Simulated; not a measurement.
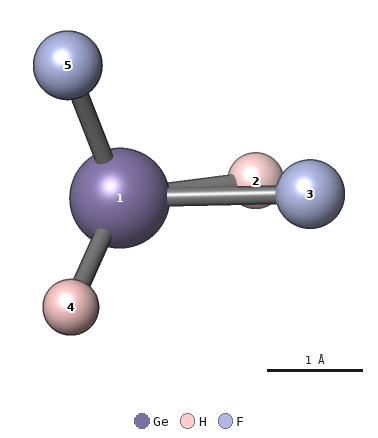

Figure 1. The input geometry (ball-and-stick view, seen at an oblique angle; atoms are numbered from 1 in the order of the input). Sticks mark near contacts. Bond lengths as drawn: F–Ge 1.76 to 2.04 Å and Ge–H 1.55 to 1.64 Å.

# Molecular dynamics, with input and output: GeH₂F₂ (part 1 of 3)

- system: GeH₂F₂
- method: RKS r2SCAN/def2-SVPD

It belongs to a series of runs on one base structure; here: dynamics from the highest image of the converged band. Figures and captions count atoms from 1; the log counts them from 0 in places.

The input
```yaml
crystal:
  periodic: [false, false, false]
  atoms:
    - { symbol: Ge, position_ang: [-0.263023, 0.103359, 0.355203] }
    - { symbol: H, position_ang: [0.987504, -0.073596, 1.405969] }
    - { symbol: F, position_ang: [1.769957, -0.016001, 0.385374] }
    - { symbol: H, position_ang: [-0.555363, 1.210044, -0.692214] }
    - { symbol: F, position_ang: [-0.684376, -1.329905, -0.566431] }
basis:
  gaussian: { orbitals: def2-SVPD }
hamiltonian:
  xc: r2scan
md:
  timestep: 0.5
  n_steps: 200
  ensemble: nve
  temperature: 100.0
  initial_velocities: maxwell_boltzmann
  seed: 11237
```

Machine: 2 threads of Arm Neoverse V1, 24 GiB of memory available, shared host.

Launch command:
```bash
dft run input.yaml --threads 2 --pin off --max-ram 3072MiB --backend cpu --events-out ev --progress --plain --runs-dir out
```

Log
```
Engine: dft, aarch64-unknown-linux-gnu
Functional definition: r2SCAN
  parameter k0 = 0.174
  parameter k1 = 0.065
  parameter a1 = 4.9479
  exchange = r2scan_x(k0 = k0, k1 = k1, a1 = a1)
  correlation = r2scan_c
907 factors; their error is unknown
mean field evaluation 1: about -61966.3100 eV, gradient 5.1e1 eV
mean field evaluation 2: about -61931.3041 eV, gradient 1.5e2 eV
mean field evaluation 4: about -61970.0981 eV, gradient 1.4e1 eV
mean field evaluation 8: about -61970.4847 eV, gradient 1.5e-1 eV
mean field evaluation 16: about -61970.4546 eV, gradient 3.0e-5 eV
mean field -61970.45462383 eV, -2277.3722023428 hartree, gradient 3.0e-5 eV, S^2 0.000000; 0 other end points of the search recorded, 0 dependent functions left out
the calculation of the forces begins
reference -61970.45463595 eV, -2277.3722027884 hartree; 26, 26 occupied and 74, 74 virtual orbitals, 907 factors
md step     0: t =     0.00 fs  T =   100.0 K  F+E_penalty+E_count = -61970.45462383 eV  E_kin = 0.038778 eV  conserved = -61970.41584583 eV  (27 SCF iters)
these checks for a lower state are left out or cut short: starts, cluster_reference, orbital_swaps, neighbouring_geometries, increment
907 factors; their error is unknown
mean field -61970.45479057 eV, -2277.3722084706 hartree, gradient 7.7e-6 eV, S^2 0.000000; 0 other end points of the search recorded, 0 dependent functions left out
the calculation of the forces begins
reference -61970.45480270 eV, -2277.3722089163 hartree; 26, 26 occupied and 74, 74 virtual orbitals, 907 factors
md step     1: t =     0.50 fs  T =   100.4 K  F+E_penalty+E_count = -61970.45479057 eV  E_kin = 0.038945 eV  conserved = -61970.41584515 eV  (33 SCF iters)
[... from here on the SCF iterations and repeated set-up lines of each step are left out, up to the last step ...]
md step     2: t =     1.00 fs  T =   101.1 K  F+E_penalty+E_count = -61970.45505728 eV  E_kin = 0.039215 eV  conserved = -61970.41584258 eV  (33 SCF iters)
md step     3: t =     1.50 fs  T =   102.2 K  F+E_penalty+E_count = -61970.45546481 eV  E_kin = 0.039627 eV  conserved = -61970.41583808 eV  (33 SCF iters)
md step     4: t =     2.00 fs  T =   103.8 K  F+E_penalty+E_count = -61970.45608549 eV  E_kin = 0.040254 eV  conserved = -61970.41583157 eV  (32 SCF iters)
md step     5: t =     2.50 fs  T =   106.2 K  F+E_penalty+E_count = -61970.45702343 eV  E_kin = 0.041200 eV  conserved = -61970.41582311 eV  (32 SCF iters)
md step     6: t =     3.00 fs  T =   109.9 K  F+E_penalty+E_count = -61970.45841420 eV  E_kin = 0.042602 eV  conserved = -61970.41581268 eV  (32 SCF iters)
md step     7: t =     3.50 fs  T =   115.1 K  F+E_penalty+E_count = -61970.46042533 eV  E_kin = 0.044625 eV  conserved = -61970.41580021 eV  (31 SCF iters)
md step     8: t =     4.00 fs  T =   122.4 K  F+E_penalty+E_count = -61970.46325748 eV  E_kin = 0.047472 eV  conserved = -61970.41578556 eV  (31 SCF iters)
md step     9: t =     4.50 fs  T =   132.5 K  F+E_penalty+E_count = -61970.46714709 eV  E_kin = 0.051379 eV  conserved = -61970.41576842 eV  (31 SCF iters)
md step    10: t =     5.00 fs  T =   146.0 K  F+E_penalty+E_count = -61970.47236968 eV  E_kin = 0.056622 eV  conserved = -61970.41574727 eV  (31 SCF iters)
md step    11: t =     5.50 fs  T =   163.8 K  F+E_penalty+E_count = -61970.47925107 eV  E_kin = 0.063527 eV  conserved = -61970.41572404 eV  (31 SCF iters)
md step    12: t =     6.00 fs  T =   186.9 K  F+E_penalty+E_count = -61970.48816874 eV  E_kin = 0.072472 eV  conserved = -61970.41569710 eV  (31 SCF iters)
md step    13: t =     6.50 fs  T =   216.4 K  F+E_penalty+E_count = -61970.49956567 eV  E_kin = 0.083900 eV  conserved = -61970.41566583 eV  (31 SCF iters)
md step    14: t =     7.00 fs  T =   253.6 K  F+E_penalty+E_count = -61970.51395905 eV  E_kin = 0.098329 eV  conserved = -61970.41562983 eV  (31 SCF iters)
md step    15: t =     7.50 fs  T =   300.1 K  F+E_penalty+E_count = -61970.53194912 eV  E_kin = 0.116360 eV  conserved = -61970.41558867 eV  (31 SCF iters)
md step    16: t =     8.00 fs  T =   357.6 K  F+E_penalty+E_count = -61970.55422710 eV  E_kin = 0.138684 eV  conserved = -61970.41554267 eV  (31 SCF iters)
md step    17: t =     8.50 fs  T =   428.3 K  F+E_penalty+E_count = -61970.58157380 eV  E_kin = 0.166081 eV  conserved = -61970.41549312 eV  (30 SCF iters)
md step    18: t =     9.00 fs  T =   514.2 K  F+E_penalty+E_count = -61970.61484824 eV  E_kin = 0.199408 eV  conserved = -61970.41544034 eV  (31 SCF iters)
md step    19: t =     9.50 fs  T =   617.9 K  F+E_penalty+E_count = -61970.65497916 eV  E_kin = 0.239592 eV  conserved = -61970.41538695 eV  (31 SCF iters)
md step    20: t =    10.00 fs  T =   741.6 K  F+E_penalty+E_count = -61970.70293008 eV  E_kin = 0.287592 eV  conserved = -61970.41533779 eV  (31 SCF iters)
md step    21: t =    10.50 fs  T =   888.0 K  F+E_penalty+E_count = -61970.75964322 eV  E_kin = 0.344348 eV  conserved = -61970.41529526 eV  (31 SCF iters)
md step    22: t =    11.00 fs  T =  1059.1 K  F+E_penalty+E_count = -61970.82598422 eV  E_kin = 0.410716 eV  conserved = -61970.41526788 eV  (30 SCF iters)
md step    23: t =    11.50 fs  T =  1256.9 K  F+E_penalty+E_count = -61970.90264699 eV  E_kin = 0.487387 eV  conserved = -61970.41525998 eV  (30 SCF iters)
md step    24: t =    12.00 fs  T =  1482.2 K  F+E_penalty+E_count = -61970.99005709 eV  E_kin = 0.574773 eV  conserved = -61970.41528415 eV  (30 SCF iters)
md step    25: t =    12.50 fs  T =  1735.2 K  F+E_penalty+E_count = -61971.08822823 eV  E_kin = 0.672880 eV  conserved = -61970.41534793 eV  (30 SCF iters)
md step    26: t =    13.00 fs  T =  2014.5 K  F+E_penalty+E_count = -61971.19664538 eV  E_kin = 0.781191 eV  conserved = -61970.41545453 eV  (30 SCF iters)
md step    27: t =    13.50 fs  T =  2317.2 K  F+E_penalty+E_count = -61971.31418506 eV  E_kin = 0.898573 eV  conserved = -61970.41561247 eV  (30 SCF iters)
md step    28: t =    14.00 fs  T =  2638.7 K  F+E_penalty+E_count = -61971.43903955 eV  E_kin = 1.023222 eV  conserved = -61970.41581750 eV  (30 SCF iters)
md step    29: t =    14.50 fs  T =  2972.5 K  F+E_penalty+E_count = -61971.56872841 eV  E_kin = 1.152664 eV  conserved = -61970.41606409 eV  (29 SCF iters)
md step    30: t =    15.00 fs  T =  3310.8 K  F+E_penalty+E_count = -61971.70020646 eV  E_kin = 1.283870 eV  conserved = -61970.41633601 eV  (29 SCF iters)
md step    31: t =    15.50 fs  T =  3645.0 K  F+E_penalty+E_count = -61971.83007050 eV  E_kin = 1.413454 eV  conserved = -61970.41661654 eV  (29 SCF iters)
md step    32: t =    16.00 fs  T =  3965.9 K  F+E_penalty+E_count = -61971.95479816 eV  E_kin = 1.537913 eV  conserved = -61970.41688466 eV  (30 SCF iters)
md step    33: t =    16.50 fs  T =  4265.1 K  F+E_penalty+E_count = -61972.07105260 eV  E_kin = 1.653933 eV  conserved = -61970.41711949 eV  (29 SCF iters)
md step    34: t =    17.00 fs  T =  4535.1 K  F+E_penalty+E_count = -61972.17594643 eV  E_kin = 1.758630 eV  conserved = -61970.41731618 eV  (29 SCF iters)
md step    35: t =    17.50 fs  T =  4770.0 K  F+E_penalty+E_count = -61972.26718126 eV  E_kin = 1.849719 eV  conserved = -61970.41746210 eV  (29 SCF iters)
md step    36: t =    18.00 fs  T =  4965.8 K  F+E_penalty+E_count = -61972.34318039 eV  E_kin = 1.925624 eV  conserved = -61970.41755595 eV  (29 SCF iters)
md step    37: t =    18.50 fs  T =  5120.2 K  F+E_penalty+E_count = -61972.40311115 eV  E_kin = 1.985512 eV  conserved = -61970.41759952 eV  (28 SCF iters)
md step    38: t =    19.00 fs  T =  5233.0 K  F+E_penalty+E_count = -61972.44684373 eV  E_kin = 2.029246 eV  conserved = -61970.41759815 eV  (27 SCF iters)
md step    39: t =    19.50 fs  T =  5305.3 K  F+E_penalty+E_count = -61972.47486603 eV  E_kin = 2.057307 eV  conserved = -61970.41755897 eV  (27 SCF iters)
md step    40: t =    20.00 fs  T =  5339.8 K  F+E_penalty+E_count = -61972.48816588 eV  E_kin = 2.070675 eV  conserved = -61970.41749098 eV  (27 SCF iters)
md step    41: t =    20.50 fs  T =  5339.8 K  F+E_penalty+E_count = -61972.48808690 eV  E_kin = 2.070681 eV  conserved = -61970.41740553 eV  (27 SCF iters)
md step    42: t =    21.00 fs  T =  5309.4 K  F+E_penalty+E_count = -61972.47617477 eV  E_kin = 2.058863 eV  conserved = -61970.41731159 eV  (27 SCF iters)
md step    43: t =    21.50 fs  T =  5252.5 K  F+E_penalty+E_count = -61972.45404338 eV  E_kin = 2.036827 eV  conserved = -61970.41721650 eV  (27 SCF iters)
md step    44: t =    22.00 fs  T =  5173.4 K  F+E_penalty+E_count = -61972.42326754 eV  E_kin = 2.006141 eV  conserved = -61970.41712605 eV  (27 SCF iters)
md step    45: t =    22.50 fs  T =  5075.7 K  F+E_penalty+E_count = -61972.38529879 eV  E_kin = 1.968254 eV  conserved = -61970.41704498 eV  (27 SCF iters)
md step    46: t =    23.00 fs  T =  4962.7 K  F+E_penalty+E_count = -61972.34140817 eV  E_kin = 1.924434 eV  conserved = -61970.41697423 eV  (30 SCF iters)
md step    47: t =    23.50 fs  T =  4837.2 K  F+E_penalty+E_count = -61972.29266976 eV  E_kin = 1.875755 eV  conserved = -61970.41691508 eV  (30 SCF iters)
md step    48: t =    24.00 fs  T =  4701.3 K  F+E_penalty+E_count = -61972.23995147 eV  E_kin = 1.823083 eV  conserved = -61970.41686811 eV  (30 SCF iters)
md step    49: t =    24.50 fs  T =  4556.9 K  F+E_penalty+E_count = -61972.18392024 eV  E_kin = 1.767089 eV  conserved = -61970.41683109 eV  (30 SCF iters)
md step    50: t =    25.00 fs  T =  4405.3 K  F+E_penalty+E_count = -61972.12507084 eV  E_kin = 1.708268 eV  conserved = -61970.41680282 eV  (31 SCF iters)
md step    51: t =    25.50 fs  T =  4247.2 K  F+E_penalty+E_count = -61972.06375483 eV  E_kin = 1.646974 eV  conserved = -61970.41678079 eV  (32 SCF iters)
md step    52: t =    26.00 fs  T =  4083.4 K  F+E_penalty+E_count = -61972.00022000 eV  E_kin = 1.583456 eV  conserved = -61970.41676372 eV  (32 SCF iters)
md step    53: t =    26.50 fs  T =  3914.3 K  F+E_penalty+E_count = -61971.93463929 eV  E_kin = 1.517890 eV  conserved = -61970.41674955 eV  (32 SCF iters)
md step    54: t =    27.00 fs  T =  3740.3 K  F+E_penalty+E_count = -61971.86714343 eV  E_kin = 1.450409 eV  conserved = -61970.41673423 eV  (32 SCF iters)
md step    55: t =    27.50 fs  T =  3561.7 K  F+E_penalty+E_count = -61971.79786590 eV  E_kin = 1.381147 eV  conserved = -61970.41671902 eV  (31 SCF iters)
md step    56: t =    28.00 fs  T =  3378.8 K  F+E_penalty+E_count = -61971.72694003 eV  E_kin = 1.310234 eV  conserved = -61970.41670581 eV  (30 SCF iters)
md step    57: t =    28.50 fs  T =  3192.0 K  F+E_penalty+E_count = -61971.65449229 eV  E_kin = 1.237801 eV  conserved = -61970.41669174 eV  (27 SCF iters)
md step    58: t =    29.00 fs  T =  3001.7 K  F+E_penalty+E_count = -61971.58066867 eV  E_kin = 1.163990 eV  conserved = -61970.41667827 eV  (30 SCF iters)
md step    59: t =    29.50 fs  T =  2808.2 K  F+E_penalty+E_count = -61971.50563395 eV  E_kin = 1.088970 eV  conserved = -61970.41666398 eV  (29 SCF iters)
md step    60: t =    30.00 fs  T =  2612.2 K  F+E_penalty+E_count = -61971.42958977 eV  E_kin = 1.012942 eV  conserved = -61970.41664826 eV  (29 SCF iters)
md step    61: t =    30.50 fs  T =  2414.2 K  F+E_penalty+E_count = -61971.35281010 eV  E_kin = 0.936186 eV  conserved = -61970.41662401 eV  (30 SCF iters)
md step    62: t =    31.00 fs  T =  2215.6 K  F+E_penalty+E_count = -61971.27574577 eV  E_kin = 0.859162 eV  conserved = -61970.41658335 eV  (29 SCF iters)
md step    63: t =    31.50 fs  T =  2018.3 K  F+E_penalty+E_count = -61971.19918277 eV  E_kin = 0.782671 eV  conserved = -61970.41651154 eV  (30 SCF iters)
md step    64: t =    32.00 fs  T =  1825.9 K  F+E_penalty+E_count = -61971.12445749 eV  E_kin = 0.708064 eV  conserved = -61970.41639396 eV  (31 SCF iters)
md step    65: t =    32.50 fs  T =  1643.8 K  F+E_penalty+E_count = -61971.05366836 eV  E_kin = 0.637447 eV  conserved = -61970.41622159 eV  (31 SCF iters)
md step    66: t =    33.00 fs  T =  1479.7 K  F+E_penalty+E_count = -61970.98978693 eV  E_kin = 0.573788 eV  conserved = -61970.41599894 eV  (31 SCF iters)
md step    67: t =    33.50 fs  T =  1343.0 K  F+E_penalty+E_count = -61970.93654064 eV  E_kin = 0.520787 eV  conserved = -61970.41575380 eV  (30 SCF iters)
md step    68: t =    34.00 fs  T =  1244.0 K  F+E_penalty+E_count = -61970.89795063 eV  E_kin = 0.482415 eV  conserved = -61970.41553572 eV  (30 SCF iters)
md step    69: t =    34.50 fs  T =  1191.8 K  F+E_penalty+E_count = -61970.87754517 eV  E_kin = 0.462142 eV  conserved = -61970.41540268 eV  (30 SCF iters)
md step    70: t =    35.00 fs  T =  1191.5 K  F+E_penalty+E_count = -61970.87745242 eV  E_kin = 0.462050 eV  conserved = -61970.41540232 eV  (30 SCF iters)
md step    71: t =    35.50 fs  T =  1243.3 K  F+E_penalty+E_count = -61970.89769111 eV  E_kin = 0.482144 eV  conserved = -61970.41554706 eV  (30 SCF iters)
md step    72: t =    36.00 fs  T =  1341.4 K  F+E_penalty+E_count = -61970.93598333 eV  E_kin = 0.520174 eV  conserved = -61970.41580938 eV  (30 SCF iters)
md step    73: t =    36.50 fs  T =  1475.2 K  F+E_penalty+E_count = -61970.98819243 eV  E_kin = 0.572062 eV  conserved = -61970.41613047 eV  (28 SCF iters)
md step    74: t =    37.00 fs  T =  1631.8 K  F+E_penalty+E_count = -61971.04923494 eV  E_kin = 0.632793 eV  conserved = -61970.41644152 eV  (29 SCF iters)
md step    75: t =    37.50 fs  T =  1798.5 K  F+E_penalty+E_count = -61971.11412958 eV  E_kin = 0.697440 eV  conserved = -61970.41668967 eV  (29 SCF iters)
md step    76: t =    38.00 fs  T =  1965.0 K  F+E_penalty+E_count = -61971.17883457 eV  E_kin = 0.761987 eV  conserved = -61970.41684801 eV  (27 SCF iters)
md step    77: t =    38.50 fs  T =  2124.3 K  F+E_penalty+E_count = -61971.24068881 eV  E_kin = 0.823772 eV  conserved = -61970.41691658 eV  (30 SCF iters)
md step    78: t =    39.00 fs  T =  2273.3 K  F+E_penalty+E_count = -61971.29844546 eV  E_kin = 0.881534 eV  conserved = -61970.41691161 eV  (30 SCF iters)
md step    79: t =    39.50 fs  T =  2411.6 K  F+E_penalty+E_count = -61971.35203102 eV  E_kin = 0.935173 eV  conserved = -61970.41685797 eV  (28 SCF iters)
md step    80: t =    40.00 fs  T =  2541.1 K  F+E_penalty+E_count = -61971.40217290 eV  E_kin = 0.985392 eV  conserved = -61970.41678058 eV  (29 SCF iters)
md step    81: t =    40.50 fs  T =  2664.7 K  F+E_penalty+E_count = -61971.45002281 eV  E_kin = 1.033326 eV  conserved = -61970.41669709 eV  (29 SCF iters)
md step    82: t =    41.00 fs  T =  2785.7 K  F+E_penalty+E_count = -61971.49684985 eV  E_kin = 1.080227 eV  conserved = -61970.41662249 eV  (29 SCF iters)
md step    83: t =    41.50 fs  T =  2906.9 K  F+E_penalty+E_count = -61971.54380797 eV  E_kin = 1.127243 eV  conserved = -61970.41656463 eV  (29 SCF iters)
md step    84: t =    42.00 fs  T =  3030.8 K  F+E_penalty+E_count = -61971.59180093 eV  E_kin = 1.175275 eV  conserved = -61970.41652593 eV  (29 SCF iters)
md step    85: t =    42.50 fs  T =  3158.8 K  F+E_penalty+E_count = -61971.64142491 eV  E_kin = 1.224915 eV  conserved = -61970.41650970 eV  (29 SCF iters)
md step    86: t =    43.00 fs  T =  3291.6 K  F+E_penalty+E_count = -61971.69294769 eV  E_kin = 1.276435 eV  conserved = -61970.41651275 eV  (29 SCF iters)
md step    87: t =    43.50 fs  T =  3429.3 K  F+E_penalty+E_count = -61971.74634548 eV  E_kin = 1.329816 eV  conserved = -61970.41652973 eV  (28 SCF iters)
md step    88: t =    44.00 fs  T =  3571.2 K  F+E_penalty+E_count = -61971.80137612 eV  E_kin = 1.384821 eV  conserved = -61970.41655516 eV  (29 SCF iters)
md step    89: t =    44.50 fs  T =  3716.2 K  F+E_penalty+E_count = -61971.85766633 eV  E_kin = 1.441084 eV  conserved = -61970.41658277 eV  (29 SCF iters)
md step    90: t =    45.00 fs  T =  3863.5 K  F+E_penalty+E_count = -61971.91480569 eV  E_kin = 1.498199 eV  conserved = -61970.41660661 eV  (29 SCF iters)
md step    91: t =    45.50 fs  T =  4012.1 K  F+E_penalty+E_count = -61971.97242540 eV  E_kin = 1.555801 eV  conserved = -61970.41662409 eV  (29 SCF iters)
md step    92: t =    46.00 fs  T =  4161.1 K  F+E_penalty+E_count = -61972.03022377 eV  E_kin = 1.613587 eV  conserved = -61970.41663689 eV  (30 SCF iters)
md step    93: t =    46.50 fs  T =  4309.8 K  F+E_penalty+E_count = -61972.08791307 eV  E_kin = 1.671258 eV  conserved = -61970.41665483 eV  (29 SCF iters)
md step    94: t =    47.00 fs  T =  4457.1 K  F+E_penalty+E_count = -61972.14505976 eV  E_kin = 1.728368 eV  conserved = -61970.41669160 eV  (29 SCF iters)
md step    95: t =    47.50 fs  T =  4600.8 K  F+E_penalty+E_count = -61972.20085570 eV  E_kin = 1.784094 eV  conserved = -61970.41676178 eV  (27 SCF iters)
md step    96: t =    48.00 fs  T =  4737.3 K  F+E_penalty+E_count = -61972.25389523 eV  E_kin = 1.837023 eV  conserved = -61970.41687269 eV  (29 SCF iters)
md step    97: t =    48.50 fs  T =  4861.1 K  F+E_penalty+E_count = -61972.30206476 eV  E_kin = 1.885047 eV  conserved = -61970.41701783 eV  (29 SCF iters)
md step    98: t =    49.00 fs  T =  4965.3 K  F+E_penalty+E_count = -61972.34263831 eV  E_kin = 1.925462 eV  conserved = -61970.41717616 eV  (28 SCF iters)
md step    99: t =    49.50 fs  T =  5042.3 K  F+E_penalty+E_count = -61972.37260850 eV  E_kin = 1.955291 eV  conserved = -61970.41731749 eV  (29 SCF iters)
md step   100: t =    50.00 fs  T =  5084.8 K  F+E_penalty+E_count = -61972.38918953 eV  E_kin = 1.971784 eV  conserved = -61970.41740557 eV  (30 SCF iters)
md step   101: t =    50.50 fs  T =  5087.8 K  F+E_penalty+E_count = -61972.39036937 eV  E_kin = 1.972951 eV  conserved = -61970.41741788 eV  (29 SCF iters)
md step   102: t =    51.00 fs  T =  5049.1 K  F+E_penalty+E_count = -61972.37529872 eV  E_kin = 1.957950 eV  conserved = -61970.41734892 eV  (28 SCF iters)
md step   103: t =    51.50 fs  T =  4969.8 K  F+E_penalty+E_count = -61972.34441953 eV  E_kin = 1.927207 eV  conserved = -61970.41721280 eV  (29 SCF iters)
md step   104: t =    52.00 fs  T =  4853.9 K  F+E_penalty+E_count = -61972.29929432 eV  E_kin = 1.882256 eV  conserved = -61970.41703877 eV  (26 SCF iters)
md step   105: t =    52.50 fs  T =  4707.2 K  F+E_penalty+E_count = -61972.24220598 eV  E_kin = 1.825347 eV  conserved = -61970.41685917 eV  (26 SCF iters)
md step   106: t =    53.00 fs  T =  4536.1 K  F+E_penalty+E_count = -61972.17569514 eV  E_kin = 1.758997 eV  conserved = -61970.41669849 eV  (26 SCF iters)
md step   107: t =    53.50 fs  T =  4346.8 K  F+E_penalty+E_count = -61972.10218322 eV  E_kin = 1.685615 eV  conserved = -61970.41656820 eV  (29 SCF iters)
```

Timing: the r2SCAN/def2-SVPD dynamics run behind this (5 atoms in its input) took 7.8 min (wall time) on 2 threads of Arm Neoverse V1. The machine was shared, and the program was a development build.
